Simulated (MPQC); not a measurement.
# BH2Br (SMILES BBr) at 6 levels

We compute a comparison of 6 runs (HF/STO-3G, HF/3-21G, HF/def2-SVP, BLYP/6-31G*, BP86/pcseg-1, PBE0/def2-SVP) of BH2Br. 

Program for the calculation: MPQC 2.3.1.

1 further run of the same task is left out (it didn't finish).

## 1. The system as given

BH2Br: 4 atoms, total charge 0, spin state singlet. SMILES: `BBr`. The shape is that of a PBE0-D4/def2-TZVP optimisation.

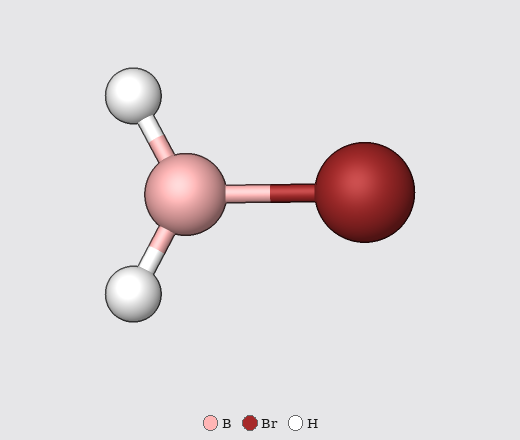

Viewed from a chosen angle; boron pink, bromine red, hydrogen white.

## 2. Energy and gradient at HF/STO-3G (run 1)

File run.in:

```
% emacs should use -*- KeyVal -*- mode
molecule<Molecule>: (
  symmetry = c1
  unit = bohr
  { atoms geometry } = {
    B  [ -0.29082885 0.04724315 -0.18311446 ]
    Br [ 2.77808638 -0.68672647 1.49439542 ]
    H  [ -2.09986367 -1.16652794 0.36226050 ]
    H  [ -0.28251406 1.69206077 -1.71190290 ]
  }
)
basis<GaussianBasisSet>: (
  name = "STO-3G"
  molecule = $:molecule
  basisdir = "."
  puream = yes
)
mpqc: (
  checkpoint = no
  savestate = no
  restart = no
  do_energy = yes
  do_gradient = yes
  optimize = no
  mole<CLHF>: (
    molecule = $:molecule
    basis = $:basis
    total_charge = 0
    memory = 1000000000
    print_evals = yes
    maxiter = 120
    value_accuracy = 1e-08
    guess_wavefunction<CLHF>: (
      molecule = $:molecule
      total_charge = 0
      memory = 1000000000
      value_accuracy = 1e-3
      basis<GaussianBasisSet>: (
        name = "STO-3G"
        molecule = $:molecule
      )
    )
  )
)
```

The basis set STO-3G is read from a file made from the Basis Set Exchange's data (not shown).

Command:

```console
$ mpqc -o run.out run.in
```

Standard output:

```text
MPQC: Massively Parallel Quantum Chemistry
[...]
      CLSCF::init: total charge = 0
[...]
      nbasis = 25
[...]
      iter     1 energy = -2570.0029493011 delta = 5.54560e-01
[...]
  LUMO is    22   A =   0.218389
  total scf energy = -2570.2152444185
[...]
Value of the MolecularEnergy: -2570.2152444185
  Gradient of the MolecularEnergy:
      1   -0.0038666413
      2    0.0009323357
      3   -0.0021856011
      4    0.0106022801
      5   -0.0025318772
      6    0.0058055068
      7   -0.0119215314
      8   -0.0126419943
      9    0.0079406391
     10    0.0051858927
     11    0.0142415358
     12   -0.0115605448
[...]
      symmetry = c1
[...]
```

Wall time 0.28 s (1 thread of Arm Neoverse V1, shared host).

## 3. Energy and gradient at HF/3-21G (run 2)

File run.in:

```
molecule<Molecule>: (
  symmetry = c1
  unit = angstrom
  { atoms geometry } = {
    B  [ -0.153900 0.025000 -0.096900 ]
    Br [ 1.470100 -0.363400 0.790800 ]
    H  [ -1.111200 -0.617300 0.191700 ]
    H  [ -0.149500 0.895400 -0.905900 ]
  }
)
basis<GaussianBasisSet>: (
  name = "3-21G"
  molecule = $:molecule
  basisdir = "."
  puream = yes
)
mpqc: (
  checkpoint = no
  savestate = no
  restart = no
  do_energy = yes
  do_gradient = yes
  optimize = no
  mole<CLHF>: (
    molecule = $:molecule
    basis = $:basis
    total_charge = 0
    memory = 1000000000
    print_evals = yes
    maxiter = 120
    value_accuracy = 1e-08
    guess_wavefunction<ExtendedHuckelWfn>: (
      molecule = $:molecule
      total_charge = 0
      multiplicity = 1
      basis<GaussianBasisSet>: (
        name = "STO-3G"
        molecule = $:molecule
      )
    )
  )
)
```

The basis set 3-21G is read from a file made from the Basis Set Exchange's data (not shown).

Command:

```console
$ mpqc run.in > run.out
```

Standard output:

```text
MPQC: Massively Parallel Quantum Chemistry
[...]
  CLSCF::init: total charge = 0
[...]
  nbasis = 35
[...]
  iter     1 energy = -2416.4735993122 delta = 3.52453e-01
[...]
  LUMO is    22   A =   0.066058
  total scf energy = -2585.7532744660
[...]
Value of the MolecularEnergy: -2585.7532744660
  Gradient of the MolecularEnergy:
      1    0.0206121328
      2   -0.0049251669
      3    0.0112074053
      4   -0.0182729152
      5    0.0043736944
      6   -0.0099792993
      7   -0.0037775001
      8   -0.0038162248
      9    0.0023529565
     10    0.0014382825
     11    0.0043676972
     12   -0.0035810625
[...]
      symmetry = c1
[...]
```

Wall time 0.62 s (1 thread of Arm Neoverse V1, shared host).

Runs 3 to 4 aren't shown in full; the table further down has their settings and results.

## 4. Energy and forces at BP86/pcseg-1 (run 5)

File mol.in:

```
% BBrH2
molecule<Molecule>: (
  symmetry = c1
  unit = angstrom
  { atoms geometry } = {
    B  [ -0.153900     0.025000    -0.096900 ]
    Br [ 1.470100    -0.363400     0.790800 ]
    H  [ -1.111200    -0.617300     0.191700 ]
    H  [ -0.149500     0.895400    -0.905900 ]
  }
)
basis<GaussianBasisSet>: (
  name = "pcseg-1"
  molecule = $:molecule
  basisdir = "."
  puream = yes
)
mpqc: (
  checkpoint = no
  savestate = no
  restart = no
  do_energy = yes
  do_gradient = yes
  optimize = no
  mole<CLKS>: (
    molecule = $:molecule
    basis = $:basis
    total_charge = 0
    memory = 1000000000
    print_evals = yes
    maxiter = 120
    value_accuracy = 1e-08
    functional<StdDenFunctional>: ( name = "BP86" )
    integrator<RadialAngularIntegrator>: ( grid = xfine )
    guess_wavefunction<ExtendedHuckelWfn>: (
      molecule = $:molecule
      total_charge = 0
      multiplicity = 1
      basis<GaussianBasisSet>: (
        name = "STO-3G"
        molecule = $:molecule
      )
    )
  )
)
```

The basis set pcseg-1 is read from a file made from the Basis Set Exchange's data (not shown).

Command:

```console
$ mpqc -o mol.out mol.in
```

Standard output:

```text
MPQC: Massively Parallel Quantum Chemistry
[...]
  CLSCF::init: total charge = 0
[...]
  nbasis = 51
[...]
  WARNING: BeckeIntegrationWeight usually uses the atomic maximum
           probability radius, however this is not available for
[...]
  Integrated electron density error = -0.000928013788
  iter     1 energy = -2431.1066312634 delta = 2.57511e-01
[...]
  Integrated electron density error = -0.000000018322
  iter    12 energy = -2600.1918320761 delta = 2.83275e-06
  Integrated electron density error = -0.000000018297
  iter    13 energy = -2600.1918320754 delta = 7.53591e-07
  Integrated electron density error = -0.000000018295
  iter    14 energy = -2600.1918320753 delta = 3.89728e-08
[...]
  LUMO is    22   A =  -0.109694
  total scf energy = -2600.1918320753
[...]
  Integrated electron density error = -0.000000021401
  Total Gradient:
[...]
Value of the MolecularEnergy: -2600.1918320753
  Gradient of the MolecularEnergy:
      1    0.0020737549
      2   -0.0004849449
      3    0.0010848033
      4   -0.0071955783
      5    0.0017233005
      6   -0.0039258988
      7    0.0052676450
      8    0.0036489293
      9   -0.0016785275
     10   -0.0001458215
     11   -0.0048872850
     12    0.0045196230
[...]
        symmetry = c1
[...]
```

It took 18 s on 1 thread of Arm Neoverse V1, shared host; peak memory 0.11 GiB.

## 5. Energy and forces at PBE0/def2-SVP (run 6)

File input.in:

```
% emacs should use -*- KeyVal -*- mode
molecule<Molecule>: (
    symmetry = c1
    unit = angstrom
    { atoms geometry } = {
        B  [ -0.153900 0.025000 -0.096900 ]
        Br [ 1.470100 -0.363400 0.790800 ]
        H  [ -1.111200 -0.617300 0.191700 ]
        H  [ -0.149500 0.895400 -0.905900 ]
    }
)
basis<GaussianBasisSet>: (
    name = "def2-SVP"
    molecule = $:molecule
    basisdir = "."
    puream = yes
)
mpqc: (
    checkpoint = no
    savestate = no
    restart = no
    do_energy = yes
    do_gradient = yes
    optimize = no
    mole<CLKS>: (
        molecule = $:molecule
        basis = $:basis
        total_charge = 0
        memory = 1000000000
        print_evals = yes
        maxiter = 120
        value_accuracy = 1e-08
        functional<SumDenFunctional>: (
            a0 = 0.25
            coefs = [ 0.75 1 ]
            funcs: [ <PBEXFunctional>: () <PBECFunctional>: () ]
        )
        integrator<RadialAngularIntegrator>: ( grid = xfine )
        guess_wavefunction<CLHF>: (
            molecule = $:molecule
            total_charge = 0
            memory = 1000000000
            value_accuracy = 1e-3
            basis<GaussianBasisSet>: (
                name = "3-21G"
                molecule = $:molecule
            )
        )
    )
)
```

The basis set def2-SVP is read from a file made from the Basis Set Exchange's data (not shown).

Command:

```console
$ mpqc input.in > input.out
```

Standard output:

```text
MPQC: Massively Parallel Quantum Chemistry
[...]
      CLSCF::init: total charge = 0
[...]
      nbasis = 36
[...]
      iter     1 energy = -2584.6171500853 delta = 5.24352e-01
[...]
  WARNING: BeckeIntegrationWeight usually uses the atomic maximum
           probability radius, however this is not available for
[...]
  Integrated electron density error = -0.000088700592
  iter     1 energy = -2599.1494950768 delta = 2.38088e-01
[...]
  Integrated electron density error = -0.000000039776
  iter    10 energy = -2599.5447527736 delta = 1.16995e-07
  Integrated electron density error = -0.000000039776
  iter    11 energy = -2599.5447527736 delta = 5.72367e-08
  Integrated electron density error = -0.000000039776
  iter    12 energy = -2599.5447527736 delta = 1.02075e-08
[...]
  LUMO is    22   A =  -0.070706
  total scf energy = -2599.5447527736
[...]
  Integrated electron density error = -0.000000044732
  Total Gradient:
[...]
Value of the MolecularEnergy: -2599.5447527736
  Gradient of the MolecularEnergy:
      1   -0.0054183880
      2    0.0013077749
      3   -0.0030122412
      4   -0.0002303865
      5    0.0000568929
      6   -0.0001183251
      7    0.0055228946
      8    0.0035732154
      9   -0.0015247428
     10    0.0001258798
     11   -0.0049378832
     12    0.0046553090
[...]
        symmetry = c1
[...]
```

Run time: 20 s. Hardware: 1 thread of Arm Neoverse V1, shared host; peak memory 0.14 GiB.

## 6. The series

```
run                              level  starting guess  integration grid   energy (Eh)  HOMO energy (eV)  LUMO energy (eV)  HOMO–LUMO gap (eV)  wall time
  1                          HF/STO-3G          STO-3G                 –  -2570.215244             -8.65              5.94               14.59     0.28 s
  2                           HF/3-21G   huckel STO-3G                 –  -2585.753274            -10.94              1.80               12.73     0.62 s
  3                        HF/def2-SVP   huckel STO-3G                 –  -2597.945161            -11.09              1.75               12.84      3.6 s
  4  BLYP/6-31G* (spherical functions)           3-21G             xfine  -2599.910526             -6.65             -2.54                4.12       15 s
  5                       BP86/pcseg-1   huckel STO-3G             xfine  -2600.191832             -7.03             -2.98                4.04       18 s
  6                      PBE0/def2-SVP           3-21G             xfine  -2599.544753             -8.12             -1.92                6.20       20 s
```

## 7. Outcome

```
                       quantity           value
            run 6: total energy  -2599.54475 Eh
             run 6: HOMO energy        -8.12 eV
             run 6: LUMO energy        -1.92 eV
           run 6: HOMO–LUMO gap         6.20 eV
run 6: largest force on an atom      0.349 eV/Å
```

The HOMO–LUMO gap runs from 4.04 eV (BP86/pcseg-1) to 14.59 eV (HF/STO-3G). The two ends differ in method and basis. Totals of different functionals can't be ranked against each other. In run 1 the basis is minimal, so the values are rough. All runs together took 58 s, the longest 20 s.
